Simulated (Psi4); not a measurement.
## Property calculation of AsH$_{3}$

The run: property calculation of AsH$_{3}$. Method and program: r2SCAN/6-31G, RKS (Psi4 1.11).

The geometry comes from this level: GFN2-xTB.

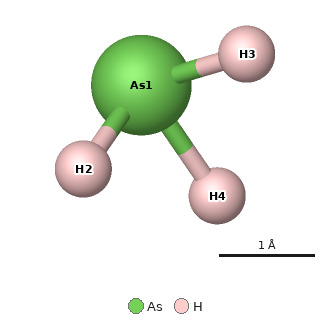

*The input geometry (ball-and-stick view, seen at a tilt; atoms are numbered from 1 in the order of the input).*

Bond lengths as drawn: As–H 1.50 Å.

Input (run.py):
```python
import psi4

psi4.set_memory(1600000000)
psi4.set_num_threads(1)
psi4.set_output_file('ash3.out', False)

mol = psi4.geometry("""
As    -0.004370     0.005540     0.655970
H      1.216520    -0.029700    -0.207950
H     -0.582780     1.061080    -0.232340
H     -0.629370    -1.036930    -0.215680
units angstrom
symmetry c1
""")

psi4.set_options({
    'basis': '6-31G',
    'puream': True,
    'scf_type': 'pk',
    'dft_radial_points': 99,
    'dft_spherical_points': 590,
})

result, w = psi4.energy("r2scan", return_wfn=True)
psi4.oeprop(w, "DIPOLE", "QUADRUPOLE", "MULLIKEN_CHARGES", "LOWDIN_CHARGES", title="R2SCAN")
print(f'total energy {result:.8f} hartree = {result * 27.211386:.5f} eV')
```

Machine: 1 thread of Intel Xeon (Sapphire Rapids), 64 GiB of memory available, shared host.

Launched with:
```bash
python run.py
```

Log:
```
Psi4 1.11 release

   => Loading Basis Set <=

    Name: 6-31G
    Role: ORBITAL
    Keyword: BASIS

         ---------------------------------------------------------
                                   SCF
                              RKS Reference
                        1 Threads,   1525 MiB Core
         ---------------------------------------------------------

  ==> Geometry <==

    Molecular point group: c1
    Full point group: C1

    Geometry (in Angstrom), charge = 0, multiplicity = 1:

       Center              X                  Y                   Z               Mass
    ------------   -----------------  -----------------  -----------------  -----------------
         AS          -0.000226015342     0.000286656758     0.033926609558    74.921594570000
         H            1.220663984658    -0.034953343242    -0.829993390442     1.007825032230
         H           -0.578636015342     1.055826656758    -0.854383390442     1.007825032230
         H           -0.625226015342    -1.042183343242    -0.837723390442     1.007825032230

  Running in c1 symmetry.

  Rotational constants: A =      3.79597  B =      3.78518  C =      3.78198 [cm^-1]
  Rotational constants: A = 113800.44127  B = 113476.70698  C = 113380.87996 [MHz]
  Nuclear repulsion =   35.776758271228694

  Charge       = 0
  Multiplicity = 1
  Electrons    = 36
  Nalpha       = 18
  Nbeta        = 18

  ==> Algorithm <==

  SCF Algorithm Type is PK.
  DIIS enabled.
  MOM disabled.
  Fractional occupation disabled.
  Guess Type is SAD.
  Energy threshold   = 1.00e-06
  Density threshold  = 1.00e-06
  Integral threshold = 1.00e-12

  ==> Primary Basis <==

  Basis Set: 6-31G
    Blend: 6-31G
    Number of shells: 17
    Number of basis functions: 33
    Number of Cartesian functions: 35
    Spherical Harmonics?: true
    Max angular momentum: 2

  ==> DFT Potential <==

   => LibXC <=

    Version 7.1.2

   => Composite Functional: R2SCAN <=

    r2SCAN Meta-GGA XC Functional  (0.1021/acs.jpclett.0c02405)

    Deriv               =              1
    GGA                 =           TRUE
    Meta                =           TRUE

    Exchange Hybrid     =          FALSE
    MP2 Hybrid          =          FALSE

   => Exchange Functionals <=

    1.0000   XC_MGGA_X_R2SCAN

   => Correlation Functionals <=

    1.0000   XC_MGGA_C_R2SCAN

   => LibXC Density Thresholds  <==

    XC_MGGA_C_R2SCAN:  1.00E-15
    XC_MGGA_X_R2SCAN:  1.00E-11

   => Molecular Quadrature <=

    Radial Scheme          =       TREUTLER
    Pruning Scheme         =           NONE
    Nuclear Scheme         =       TREUTLER

    Blocking Scheme        =         OCTREE
    BS radius alpha        =              1
    Pruning alpha          =              1
    Radial Points          =             99
    Spherical Points       =            590
    Total Points           =         223611
    Total Blocks           =           1660
    Max Points             =            256
    Max Functions          =             33
    Weights Tolerance      =       1.00E-15

  ==> Integral Setup <==

  Using in-core PK algorithm.
   Calculation information:
      Number of atoms:                   4
      Number of AO shells:              17
      Number of primitives:             54
      Number of atomic orbitals:        35
      Number of basis functions:        33

      Integral cutoff                 1.00e-12
      Number of threads:                 1

  Performing in-core PK
  Using 315282 doubles for integral storage.
  We computed 11781 shell quartets total.
  Whereas there are 11781 unique shell quartets.

  ==> DiskJK: Disk-Based J/K Matrices <==

    J tasked:                  Yes
    K tasked:                   No
    wK tasked:                  No
    Memory [MiB]:              728
    Schwarz Cutoff:          1E-12

  Cached 100.0% of DFT collocation blocks in 0.406 [GiB].

  Minimum eigenvalue in the overlap matrix is 1.6189883464E-02.
  Reciprocal condition number of the overlap matrix is 4.3303869503E-03.
    Using symmetric orthogonalization.

  ==> Pre-Iterations <==

  SCF Guess: Superposition of Atomic Densities via on-the-fly atomic UHF (no occupation information).

   -------------------------
    Irrep   Nso     Nmo
   -------------------------
     A         33      33
   -------------------------
    Total      33      33
   -------------------------

  ==> Iterations <==

                        Total Energy        Delta E     RMS |[F,P]|

   @RKS iter SAD: -2234.30900626809353   -2.23431e+03   0.00000e+00
   @RKS iter   1: -2236.11667552149675   -1.80767e+00   7.73480e-02 DIIS/ADIIS
   @RKS iter   2: -2236.07789259730453    3.87829e-02   8.41899e-02 DIIS/ADIIS
   @RKS iter   3: -2237.25345450452551   -1.17556e+00   4.85477e-04 DIIS/ADIIS
   @RKS iter   4: -2237.25351188623108   -5.73817e-05   4.39769e-04 DIIS/ADIIS
   @RKS iter   5: -2237.25369363503069   -1.81749e-04   3.54036e-05 DIIS
   @RKS iter   6: -2237.25369491754145   -1.28251e-06   3.20569e-06 DIIS
   @RKS iter   7: -2237.25369492705613   -9.51468e-09   2.91294e-07 DIIS
  Energy and wave function converged.

  ==> Post-Iterations <==

   Electrons on quadrature grid:
      Ntotal   =   35.9999999170 ; deviation = -8.296e-08

    Orbital Energies [Eh]
    ---------------------

    Doubly Occupied:

       1A   -425.161743     2A    -53.587981     3A    -47.845915
       4A    -47.845912     5A    -47.844538     6A     -6.894204
       7A     -4.931481     8A     -4.931465     9A     -4.925800
      10A     -1.484769    11A     -1.484755    12A     -1.480325
      13A     -1.480298    14A     -1.477257    15A     -0.621513
      16A     -0.349701    17A     -0.349152    18A     -0.254824

    Virtual:

      19A      0.015491    20A      0.015920    21A      0.090576
      22A      0.239505    23A      0.243177    24A      0.243368
      25A      0.322432    26A      0.908695    27A      0.909535
      28A      1.031370    29A      3.142587    30A      3.142627
      31A      3.148597    32A      3.196230    33A      3.196286

    Final Occupation by Irrep:
              A
    DOCC [    18 ]
    NA   [    18 ]
    NB   [    18 ]

  @RKS Final Energy: -2237.25369492705613

   => Energetics <=

    Nuclear Repulsion Energy =             35.7767582712286938
    One-Electron Energy =               -3188.1370335491305923
    Two-Electron Energy =                 999.3212170859575281
    DFT Exchange-Correlation Energy =     -84.2146367351114549
    Empirical Dispersion Energy =           0.0000000000000000
    VV10 Nonlocal Energy =                  0.0000000000000000
    Total Energy =                      -2237.2536949270561308

Computation Completed

Properties will be evaluated at   0.000000,   0.000000,   0.000000 [a0]

Properties computed using the SCF density matrix

 Multipole Moments:

 ------------------------------------------------------------------------------------
     Multipole            Electronic (a.u.)      Nuclear  (a.u.)        Total (a.u.)
 ------------------------------------------------------------------------------------

 L = 1.  Multiply by 2.5417464519 to convert [e a0] to [Debye]
 Dipole X            :         -0.0139060            0.0176566            0.0037505
 Dipole Y            :          0.0192198           -0.0223939           -0.0031741
 Dipole Z            :          2.2610822           -2.6503826           -0.3893004
 Magnitude           :                                                    0.3893314

 ------------------------------------------------------------------------------------

	total time  =          6 seconds =       0.10 minutes

Properties will be evaluated at   0.000000,   0.000000,   0.000000 [a0]

Properties computed using the R2SCAN density matrix

 Multipole Moments:

 ------------------------------------------------------------------------------------
     Multipole            Electronic (a.u.)      Nuclear  (a.u.)        Total (a.u.)
 ------------------------------------------------------------------------------------

 L = 1.  Multiply by 2.5417464519 to convert [e a0] to [Debye]
 Dipole X            :         -0.0139060            0.0176566            0.0037505
 Dipole Y            :          0.0192198           -0.0223939           -0.0031741
 Dipole Z            :          2.2610822           -2.6503826           -0.3893004
 Magnitude           :                                                    0.3893314

 L = 2.  Multiply by 1.3450342976 to convert [e a0^2] to [Debye ang]
 Quadrupole XX       :        -22.5111840            7.9125850          -14.5985990
 Quadrupole XY       :          0.0063225           -0.0071693           -0.0008468
 Quadrupole XZ       :         -0.0033062            0.0169532            0.0136469
 Quadrupole YY       :        -22.4698528            7.8639865          -14.6058663
 Quadrupole YZ       :         -0.0131539            0.0011163           -0.0120376
 Quadrupole ZZ       :        -23.8205918            7.7085862          -16.1120057
 Traceless XX        :          0.4226922            0.0841991            0.5068913
 Traceless YY        :          0.4640234            0.0356006            0.4996240
 Traceless ZZ        :         -0.8867156           -0.1197997           -1.0065153

 ------------------------------------------------------------------------------------
  Mulliken Charges: (a.u.)
   Center  Symbol    Alpha    Beta     Spin     Total
       1    AS    16.45397 16.45397  0.00000  0.09205
       2     H     0.51524  0.51524  0.00000 -0.03047
       3     H     0.51538  0.51538  0.00000 -0.03075
       4     H     0.51541  0.51541  0.00000 -0.03083

   Total alpha = 18.00000, Total beta = 18.00000, Total charge =  0.00000

  Lowdin Charges: (a.u.)
   Center  Symbol    Alpha    Beta     Spin     Total
       1    AS    16.47238 16.47238  0.00000  0.05524
       2     H     0.50917  0.50917  0.00000 -0.01834
       3     H     0.50922  0.50922  0.00000 -0.01843
       4     H     0.50924  0.50924  0.00000 -0.01847

  Total alpha = 18.00000, Total beta = 18.00000, Total charge =  0.00000
```

Standard output:
```
total energy -2237.25369493 hartree = -60878.77387 eV
```

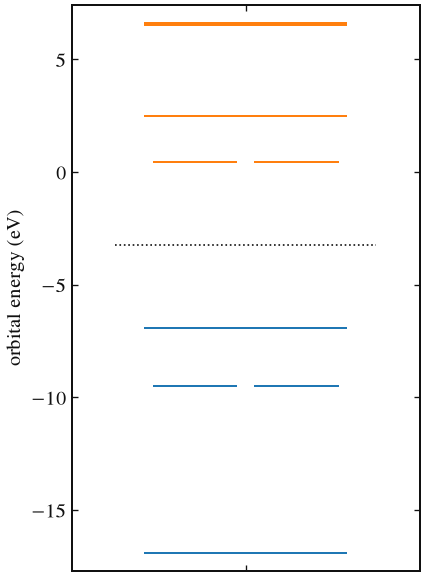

*Orbital energies near the frontier; the dotted line parts filled from empty levels, and levels within 0.02 eV of each other stand side by side.*

Highest filled −6.93 eV, lowest empty 0.42 eV, 7.35 eV apart.

Summary:

| quantity | value |
| --- | --- |
| outcome | converged |
| total energy | −2237.253695 hartree |
| basis functions | 33 |
| HOMO | −6.93 eV |
| LUMO | 0.42 eV |
| dipole moment | 0.99 D |
| wall time | 6.3 s |
| peak memory | 0.66 GiB |
